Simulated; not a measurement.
**Geometry relaxation, with input and output: C₂O₂ (part 2 of 2)**

The same run, continued: C₂O₂, SMILES [C-]#[O+].[C-]#[O+]; RKS PBE0-D4/def2-TZVPP.

Geometry of the input (Å):
```
C  -0.4296  0.8773  1.6508
O  0.5378  0.2714  1.6786
C  -0.0810  -1.1127  -2.0134
O  -0.1440  -0.1127  -1.4654
```

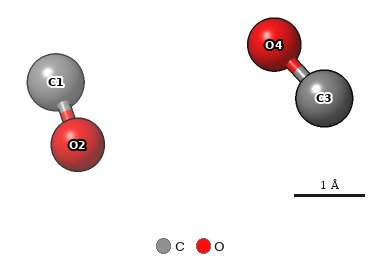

Figure 1. The geometry at step 21 of the log (ball-and-stick view, seen at a tilt; atoms are numbered from 1 in the order of the input).

**Trajectory as extended XYZ, continued**
```
4
Properties=species:S:1:pos:R:3:forces:R:3 step=7 energy=-6162.38149
C    -0.3903    0.9388    1.7901   -0.0014   0.0026   0.0004
O     0.4998    0.2584    1.7072    0.0013  -0.0027  -0.0017
C    -0.0320   -1.1490   -2.0395    0.0026  -0.0078  -0.0034
O    -0.1942   -0.1249   -1.6072   -0.0024   0.0078   0.0046
4
Properties=species:S:1:pos:R:3:forces:R:3 step=8 energy=-6162.36642 accepted=F
C    -0.3534    0.9902    1.7876    0.7219  -0.6890  -0.1079
O     0.4594    0.2125    1.6641   -0.7203   0.6901   0.1160
C     0.0273   -1.1214   -2.0686   -0.3916   1.3652   0.7603
O    -0.2500   -0.1580   -1.5325    0.3899  -1.3664  -0.7684
4
Properties=species:S:1:pos:R:3:forces:R:3 step=9 energy=-6162.38155
C    -0.3843    0.9449    1.7898   -0.0096   0.0093   0.0016
O     0.4937    0.2498    1.6996    0.0095  -0.0092  -0.0023
C    -0.0217   -1.1466   -2.0340    0.0043  -0.0168  -0.0072
O    -0.2044   -0.1247   -1.6048   -0.0042   0.0168   0.0079
4
Properties=species:S:1:pos:R:3:forces:R:3 step=10 energy=-6162.38160
C    -0.3778    0.9520    1.7937    0.0413  -0.0323  -0.0043
O     0.4865    0.2412    1.6899   -0.0413   0.0324   0.0041
C    -0.0107   -1.1451   -2.0288   -0.0043   0.0281   0.0116
O    -0.2147   -0.1248   -1.6042    0.0044  -0.0282  -0.0114
4
Properties=species:S:1:pos:R:3:forces:R:3 step=11 energy=-6162.38162
C    -0.3692    0.9614    1.7990    0.0784  -0.0662  -0.0106
O     0.4767    0.2308    1.6772   -0.0783   0.0664   0.0111
C     0.0029   -1.1424   -2.0242   -0.0139   0.0665   0.0276
O    -0.2271   -0.1265   -1.6015    0.0138  -0.0667  -0.0282
4
Properties=species:S:1:pos:R:3:forces:R:3 step=12 energy=-6162.38172
C    -0.3634    0.9678    1.8048    0.0290  -0.0243  -0.0040
O     0.4711    0.2263    1.6757   -0.0289   0.0244   0.0040
C     0.0110   -1.1417   -2.0251   -0.0057   0.0282   0.0118
O    -0.2353   -0.1290   -1.6048    0.0057  -0.0283  -0.0118
4
Properties=species:S:1:pos:R:3:forces:R:3 step=13 energy=-6162.38177
C    -0.3558    0.9755    1.8073    0.0200  -0.0171  -0.0028
O     0.4638    0.2187    1.6723   -0.0199   0.0171   0.0028
C     0.0223   -1.1391   -2.0240   -0.0066   0.0288   0.0121
O    -0.2471   -0.1318   -1.6050    0.0065  -0.0288  -0.0121
4
Properties=species:S:1:pos:R:3:forces:R:3 step=14 energy=-6162.38150 accepted=F
C    -0.3352    0.9959    1.8162    0.1456  -0.1477  -0.0285
O     0.4440    0.1990    1.6618   -0.1456   0.1476   0.0284
C     0.0523   -1.1325   -2.0202   -0.0701   0.2140   0.0893
O    -0.2778   -0.1390   -1.6072    0.0700  -0.2140  -0.0892
4
Properties=species:S:1:pos:R:3:forces:R:3 step=15 energy=-6162.38182
C    -0.3455    0.9856    1.8120    0.0382  -0.0358  -0.0065
O     0.4539    0.2090    1.6671   -0.0382   0.0357   0.0064
C     0.0372   -1.1359   -2.0221   -0.0157   0.0561   0.0235
O    -0.2623   -0.1354   -1.6064    0.0156  -0.0561  -0.0234
4
Properties=species:S:1:pos:R:3:forces:R:3 step=16 energy=-6162.38186
C    -0.3367    0.9934    1.8150    0.0445  -0.0438  -0.0083
O     0.4455    0.2008    1.6622   -0.0444   0.0437   0.0082
C     0.0498   -1.1327   -2.0187   -0.0196   0.0632   0.0263
O    -0.2753   -0.1381   -1.6080    0.0195  -0.0631  -0.0262
4
Properties=species:S:1:pos:R:3:forces:R:3 step=17 energy=-6162.38193
C    -0.3303    0.9985    1.8172    0.0225  -0.0223  -0.0042
O     0.4394    0.1952    1.6590   -0.0225   0.0223   0.0040
C     0.0587   -1.1304   -2.0154   -0.0112   0.0351   0.0146
O    -0.2845   -0.1399   -1.6103    0.0112  -0.0350  -0.0144
4
Properties=species:S:1:pos:R:3:forces:R:3 step=18 energy=-6162.38197
C    -0.3223    1.0045    1.8201    0.0218  -0.0225  -0.0044
O     0.4312    0.1881    1.6513   -0.0217   0.0225   0.0046
C     0.0693   -1.1270   -2.0107   -0.0084   0.0251   0.0104
O    -0.2948   -0.1422   -1.6102    0.0083  -0.0251  -0.0106
4
Properties=species:S:1:pos:R:3:forces:R:3 step=19 energy=-6162.38195 accepted=F
C    -0.3090    1.0147    1.8264    0.0594  -0.0675  -0.0145
O     0.4189    0.1772    1.6455   -0.0594   0.0674   0.0141
C     0.0875   -1.1229   -2.0030   -0.0393   0.0974   0.0386
O    -0.3141   -0.1457   -1.6183    0.0394  -0.0974  -0.0383
4
Properties=species:S:1:pos:R:3:forces:R:3 step=20 energy=-6162.38194 accepted=F
C    -0.3167    1.0079    1.8233   -0.0600   0.0676   0.0147
O     0.4256    0.1841    1.6472    0.0601  -0.0676  -0.0146
C     0.0763   -1.1251   -2.0064    0.0290  -0.0732  -0.0291
O    -0.3020   -0.1436   -1.6135   -0.0290   0.0732   0.0290
4
Properties=species:S:1:pos:R:3:forces:R:3 step=21 energy=-6162.38199
C    -0.3197    1.0063    1.8215    0.0005   0.0006   0.0003
O     0.4288    0.1862    1.6502   -0.0004  -0.0006  -0.0003
C     0.0727   -1.1262   -2.0091    0.0005   0.0008   0.0006
O    -0.2984   -0.1429   -1.6120   -0.0006  -0.0008  -0.0006
4
Properties=species:S:1:pos:R:3:forces:R:3 step=22 energy=-6162.38202
C    -0.3112    1.0125    1.8252    0.0130  -0.0138  -0.0028
O     0.4204    0.1791    1.6442   -0.0129   0.0138   0.0029
C     0.0841   -1.1231   -2.0036   -0.0074   0.0201   0.0082
O    -0.3100   -0.1451   -1.6152    0.0073  -0.0201  -0.0083
4
Properties=species:S:1:pos:R:3:forces:R:3 step=23 energy=-6162.38196 accepted=F
C    -0.2984    1.0213    1.8312    0.0721  -0.0862  -0.0197
O     0.4079    0.1688    1.6347   -0.0721   0.0862   0.0198
C     0.1009   -1.1185   -1.9947   -0.0464   0.1066   0.0413
O    -0.3271   -0.1483   -1.6206    0.0463  -0.1066  -0.0415
4
Properties=species:S:1:pos:R:3:forces:R:3 step=24 energy=-6162.38200 accepted=F
C    -0.3061    1.0154    1.8279   -0.0434   0.0514   0.0117
O     0.4153    0.1756    1.6400    0.0434  -0.0514  -0.0117
C     0.0902   -1.1212   -1.9995    0.0312  -0.0733  -0.0285
O    -0.3162   -0.1465   -1.6179   -0.0312   0.0732   0.0284
4
Properties=species:S:1:pos:R:3:forces:R:3 step=25 energy=-6162.38203
C    -0.3088    1.0141    1.8265   -0.0003   0.0013   0.0005
O     0.4181    0.1773    1.6429    0.0003  -0.0013  -0.0005
C     0.0872   -1.1223   -2.0020    0.0010  -0.0008  -0.0001
O    -0.3132   -0.1458   -1.6168   -0.0011   0.0009   0.0001
4
Properties=species:S:1:pos:R:3:forces:R:3 step=26 energy=-6162.38206
C    -0.3009    1.0193    1.8302    0.0063  -0.0066  -0.0013
O     0.4104    0.1713    1.6369   -0.0062   0.0066   0.0014
C     0.0972   -1.1194   -1.9964   -0.0028   0.0079   0.0033
O    -0.3234   -0.1478   -1.6201    0.0027  -0.0079  -0.0033
4
Properties=species:S:1:pos:R:3:forces:R:3 step=27 energy=-6162.37823 accepted=F
C    -0.2638    1.0433    1.8489    0.3827  -0.5403  -0.1453
O     0.3733    0.1432    1.6068   -0.3824   0.5403   0.1463
C     0.1442   -1.1056   -1.9699   -0.3259   0.6011   0.2124
O    -0.3704   -0.1576   -1.6353    0.3256  -0.6011  -0.2133
4
Properties=species:S:1:pos:R:3:forces:R:3 step=28 energy=-6162.38208
C    -0.2962    1.0221    1.8326    0.0001   0.0008   0.0004
O     0.4058    0.1679    1.6334   -0.0001  -0.0008  -0.0003
C     0.1031   -1.1177   -1.9929    0.0009  -0.0006   0.0000
O    -0.3293   -0.1491   -1.6226   -0.0009   0.0006   0.0000
4
Properties=species:S:1:pos:R:3:forces:R:3 step=29 energy=-6162.37932 accepted=F
C    -0.2594    1.0450    1.8518    0.3094  -0.4441  -0.1206
O     0.3697    0.1414    1.6065   -0.3093   0.4441   0.1209
C     0.1490   -1.1041   -1.9658   -0.2943   0.5304   0.1820
O    -0.3759   -0.1589   -1.6419    0.2942  -0.5304  -0.1823
4
Properties=species:S:1:pos:R:3:forces:R:3 step=30 energy=-6162.38198 accepted=F
C    -0.2782    1.0334    1.8421    0.0803  -0.1051  -0.0264
O     0.3881    0.1550    1.6205   -0.0803   0.1051   0.0265
C     0.1255   -1.1111   -1.9798   -0.0650   0.1315   0.0480
O    -0.3521   -0.1540   -1.6322    0.0650  -0.1314  -0.0480
4
Properties=species:S:1:pos:R:3:forces:R:3 step=31 energy=-6162.38210
C    -0.2875    1.0277    1.8371    0.0162  -0.0197  -0.0046
O     0.3973    0.1616    1.6278   -0.0162   0.0196   0.0045
C     0.1140   -1.1145   -1.9867   -0.0123   0.0275   0.0105
O    -0.3406   -0.1515   -1.6277    0.0123  -0.0274  -0.0104
4
Properties=species:S:1:pos:R:3:forces:R:3 step=32 energy=-6162.38211
C    -0.2781    1.0333    1.8419    0.0368  -0.0478  -0.0119
O     0.3881    0.1553    1.6215   -0.0368   0.0477   0.0118
C     0.1254   -1.1108   -1.9803   -0.0305   0.0622   0.0229
O    -0.3521   -0.1544   -1.6326    0.0305  -0.0622  -0.0228
4
Properties=species:S:1:pos:R:3:forces:R:3 step=33 energy=-6162.38214
C    -0.2763    1.0341    1.8425    0.0078  -0.0097  -0.0023
O     0.3865    0.1543    1.6209   -0.0078   0.0096   0.0022
C     0.1273   -1.1099   -1.9791   -0.0062   0.0133   0.0050
O    -0.3542   -0.1552   -1.6338    0.0062  -0.0133  -0.0049
4
Properties=species:S:1:pos:R:3:forces:R:3 step=34 energy=-6162.38216
C    -0.2726    1.0361    1.8444    0.0003   0.0003   0.0002
O     0.3828    0.1521    1.6182   -0.0003  -0.0003  -0.0003
C     0.1314   -1.1083   -1.9767    0.0005   0.0001   0.0002
O    -0.3583   -0.1565   -1.6353   -0.0005   0.0000  -0.0001
```

**Key numbers**

```json
{"quantity": "outcome", "value": "converged"}
{"quantity": "total energy", "value": "−6162.3822 eV"}
{"quantity": "mean-field energy", "value": "−6162.3493 eV"}
{"quantity": "SCF solution under orbital rotations", "value": "stable"}
{"quantity": "largest force (length of the vector) at the end", "value": "0.001 eV/Å"}
{"quantity": "hardware", "value": "2 threads of Oxide Virtual Turin-like (Zen 5), 32 GiB of memory available, shared host"}
{"quantity": "wall time", "value": "32 s (CPU time 60 s)"}
{"quantity": "peak memory", "value": "0.19 GiB"}
```
